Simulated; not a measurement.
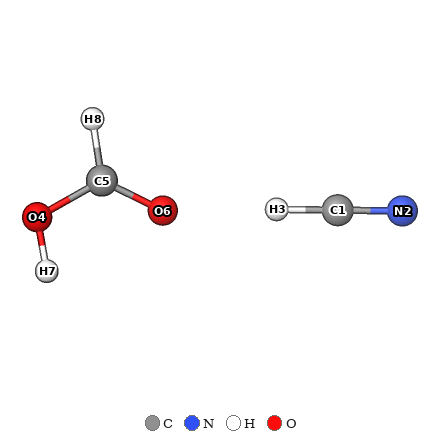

The system is the pair CHN···CH₂O₂; the picture shows the reference structure. 
- The turn is about an axis along (0.89, 0.45, 0.00) in the frame of the relaxed pair, normal to the line between the partners.
- First axis: distance O6···H3. Second axis: turn of C1, N2, H3 about its own atom H3.
- Grid: 9 × 8 points. At 12 points there is no value (left out of the scan, as a rule where atoms come close).
- Points are written as (first, second).
- Energies are in kcal/mol, from the lowest grid point.
- Energies and slopes of some neighbouring points disagree (a jump in structure or state, or too coarse a mesh).
- Computed with RKS BHLYP-D4/def2-SVPD.

Its coordinates:

```xyz
8

C     0.0775   -0.1473   -2.7409
N     0.0933   -0.1765   -3.8821
H     0.0609   -0.1165   -1.6644
O     0.0847   -0.1714    2.5670
C    -0.1958    0.3822    1.4066
O     0.0525   -0.1037    0.3463
H     0.5158   -1.0181    2.4250
H    -0.6890    1.3513    1.5423
```

Range: distance O6···H3 from 1.689 to 3.689 Å; turn of C1, N2, H3 about its own atom H3 from −180 to 135°.

Question: Predict the map.

Answer: The lowest grid point is at (1.976 Å, 0°). The highest grid point, (1.798 Å, 135°), lies 304 kcal/mol above the lowest. At the highest point the unbonded atoms C1···O6 come to 1.31 Å, against 3.05 Å at the lowest; the sum of their van der Waals radii is about 3.3 Å.

```
second ↓, first →  1.689  1.798  1.976  2.196  2.447  2.725  3.026  3.348  3.689
              135      –    304    243    169     98     50     24     12      8
               90     27     19     10      5      3      3      3      4      5
               45      6      4      2      1      2      2      3      4      4
                0      2      1      0      0      1      2      3      4      4
              −45      6      4      2      1      2      3      3      4      5
              −90     31     22     12      7      4      3      4      4      5
             −135      –      –    250    182    110     59     30     15      9
             −180      –      –      –      –      –      –      –      –      –
```

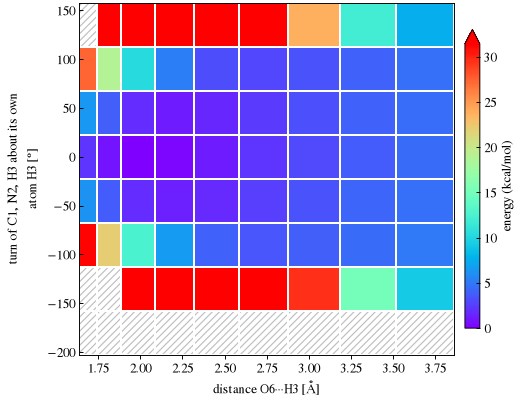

In the figure: one coloured cell a grid point, one colour for all values above the top of the scale, hatched blanks where no value was computed.

Each point was launched as `dft run input.yaml --threads 1 --pin off --max-ram 2560MiB --backend cpu --events-out ev --progress --plain --runs-dir out`. Time for the 60 points that were run: 12 min on 1 thread of Arm Neoverse V1, on a shared host.
